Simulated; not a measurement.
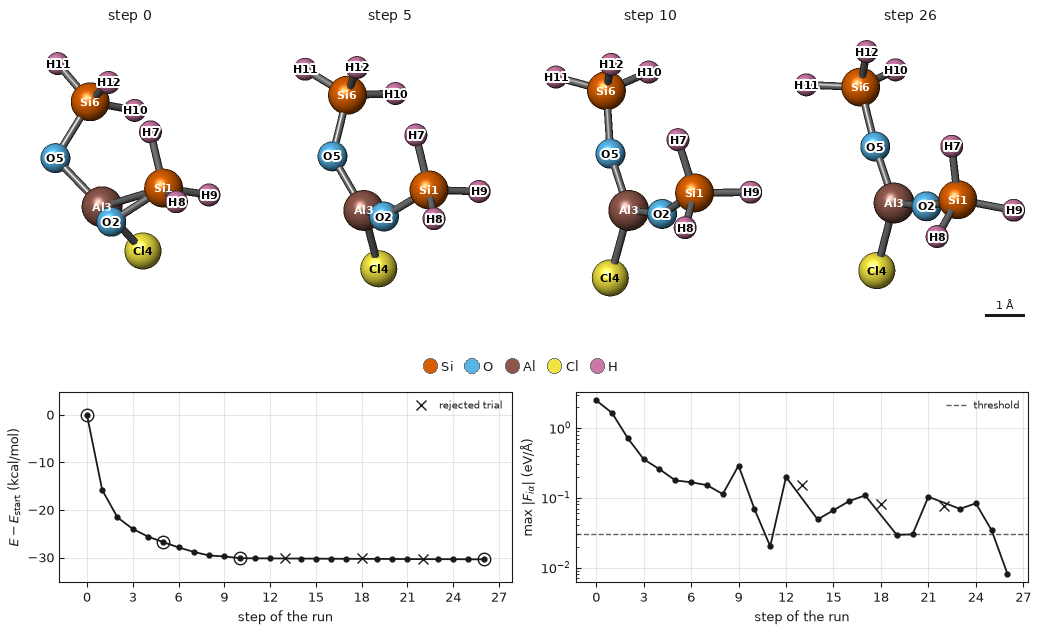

Frames of a relaxation of AlSi₂H₆O₂Cl (coarse preliminary run), marked on the history of the run. Style: ball-and-stick. Shown from a free direction.

The start comes from a force field.

Theory: RKS PBE-D4/def2-SVP. Settings: force threshold 0.03 eV/Å; at most 200 steps.

Question: What happens along the run?

Answer: The largest moves after the best rigid fit, 1.39 Å, are those of Cl4 and H10. Largest moves by element: Cl 1.39 Å, H 1.37 Å, O 1.12 Å, Si 0.70 Å, Al 0.37 Å. Near-neighbour distances that change, for instance: Si1–Al3 2.785 → 3.346 Å, Al3–Cl4 2.276 → 2.094 Å, Al3–O5 1.848 → 1.692 Å, O2–Al3 1.812 → 1.692 Å. Among the angles between lasting bonds that change: Si1–O2–Al3 105.0° → 171.1°, Al3–O5–Si6 105.9° → 171.4°, O2–Si1–H9 116.2° → 109.8°. After 23 accepted moves (26 points after the start) the energy has fallen by 30.4 kcal/mol. Largest force component: 2.5 eV/Å at the start, 0.0081 eV/Å at the end. The line search rejected the trial steps at points 13, 18, 22 of the run, counted from 0. The forces were under the threshold at step 11 (counted from 0), but the run went on from there. From step 0 to 5: Cl4 moves most (0.79 Å), energy −26.8 kcal/mol. From step 5 to 10: Cl4 moves most (0.81 Å), energy −3.35 kcal/mol. From step 10 to 26: H9 moves most (0.55 Å), energy −0.26 kcal/mol.

```tsv
step	E − E(0), kcal/mol	largest force component, eV/Å	note
0	0.00	2.4761	
1	-15.81	1.6390	
2	-21.56	0.7098	
3	-23.98	0.3560	
4	-25.59	0.2558	
5	-26.77	0.1771	
6	-27.86	0.1663	
7	-28.82	0.1514	
8	-29.57	0.1129	
9	-29.77	0.2882	
10	-30.12	0.0692	
11	-30.17	0.0201	
12	-30.18	0.1981	
13	-30.10	0.1544	rejected
14	-30.22	0.0488	
15	-30.24	0.0661	
16	-30.26	0.0896	
17	-30.27	0.1079	
18	-30.20	0.0822	rejected
19	-30.28	0.0294	
20	-30.30	0.0299	
21	-30.32	0.1032	
22	-30.31	0.0768	rejected
23	-30.34	0.0691	
24	-30.35	0.0833	
25	-30.36	0.0341	
26	-30.38	0.0081
```

The run behind this (12 atoms in its input) took 52 s of wall time on 4 threads of Arm Neoverse V1. Launch command: `dft run in.yaml --threads 4 --pin off --events-out ev --progress --plain --max-ram 11315MiB`. The host was shared, so the time is rough. The program was a development build.
